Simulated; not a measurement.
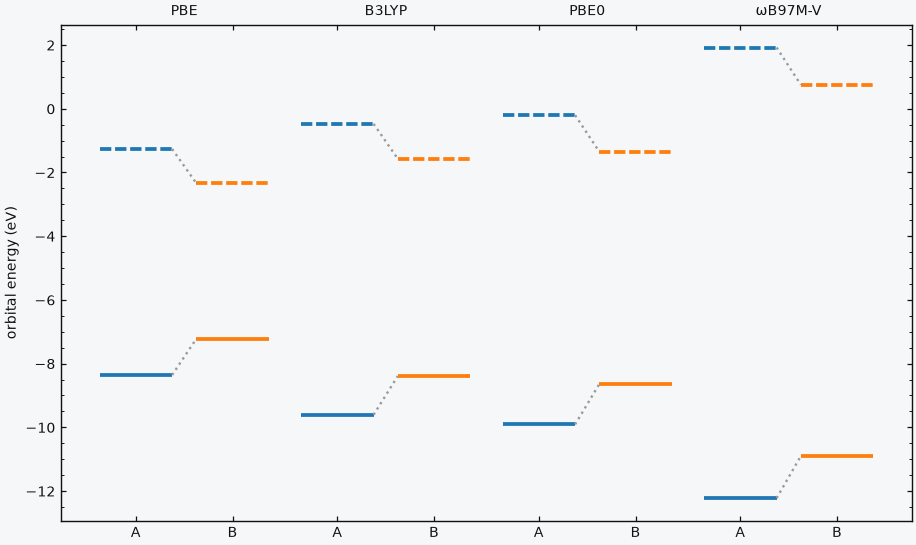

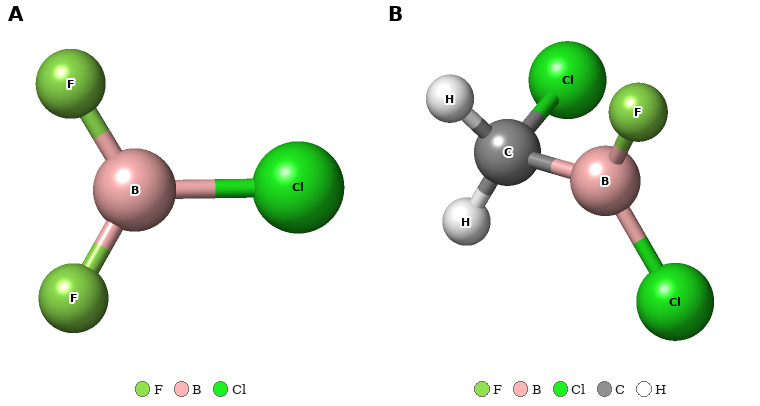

One change: A, BClF₂ (SMILES FB(F)Cl), becomes B, CH₂BCl₂F (SMILES FB(Cl)CCl). F on B is replaced by CH₂Cl (bound through C). HOMO (solid) and LUMO (dashed) computed in def2-TZVPP at PBE0-D4/def2-TZVP geometries, both minima by their frequencies, gas phase. Empty levels above zero depend strongly on the basis.

What does the change do to HOMO and LUMO?

PBE: the HOMO rises by 1.13 eV, the LUMO falls by 1.07 eV, and the separation goes from 7.09 to 4.89 eV. B3LYP: the HOMO rises by 1.22 eV, the LUMO falls by 1.10 eV, and the separation goes from 9.13 to 6.82 eV. PBE0: the HOMO rises by 1.27 eV, the LUMO falls by 1.15 eV, and the separation goes from 9.71 to 7.29 eV. ωB97M-V: the HOMO rises by 1.32 eV, the LUMO falls by 1.17 eV, and the separation goes from 14.14 to 11.66 eV.

Do the functionals agree on the effect?

They agree on the direction for both levels; the HOMO shift lies between 1.13 and 1.32 eV and the LUMO shift between −1.17 and −1.07 eV, while the separations themselves differ by up to 7.1 eV between functionals.

Caveats: one conformer of each flexible molecule.
